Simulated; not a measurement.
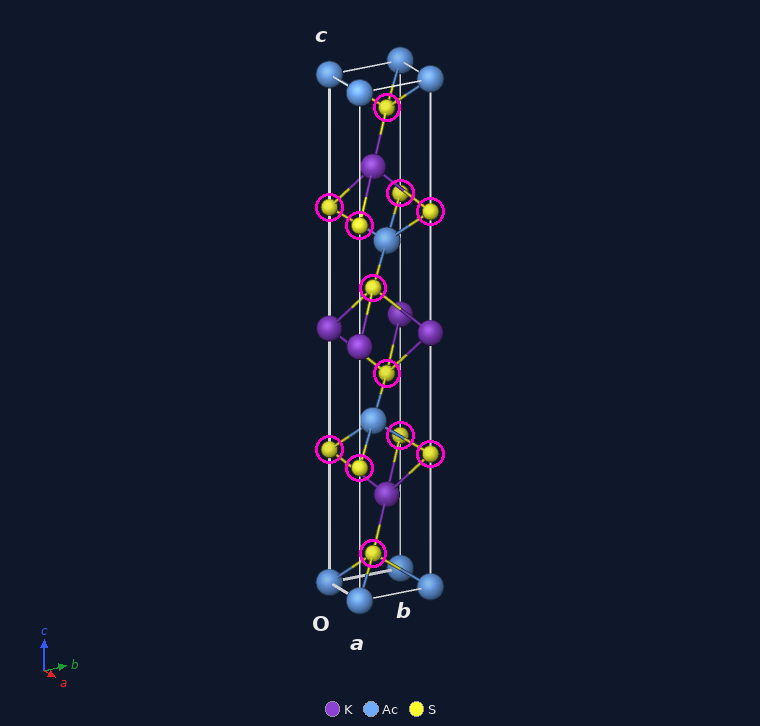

Crystal: KAcS₂, the end point of a relaxation in a fixed cell with DFT PBEsol, scalar-relativistic, plane waves, PAW; the starting structure was generated, so it need not be a known form of this composition. One unit cell; the ringed atoms, with their copies on corners, edges and faces, form one crystallographic orbit. Geometry calculated from the standardised cell; symmetry tolerance 0.002 Å.

a = 4.380 Å, b = 4.380 Å, c = 21.819 Å, α = 90.00°, β = 90.00°, γ = 120.00°; space group R-3m (No. 166, hexagonal axes).

> Which Wyckoff position do the ringed atoms fill?

S on 6c, site symmetry 3m: 36 operations a cell over 6 that keep the site give 6 atoms, with 1 free parameter.

> One of them lies at (1/3, 2/3, 0.928). List the coordinates of all.

(1/3, 2/3, 0.928); (0, 0, 0.739); (0, 0, 0.261); (2/3, 1/3, 0.072); (2/3, 1/3, 0.595); (1/3, 2/3, 0.405).

The PBEsol relaxation behind this (4 atoms in its input) took 49 s on 4 threads (processor not recorded). The program was a development build.
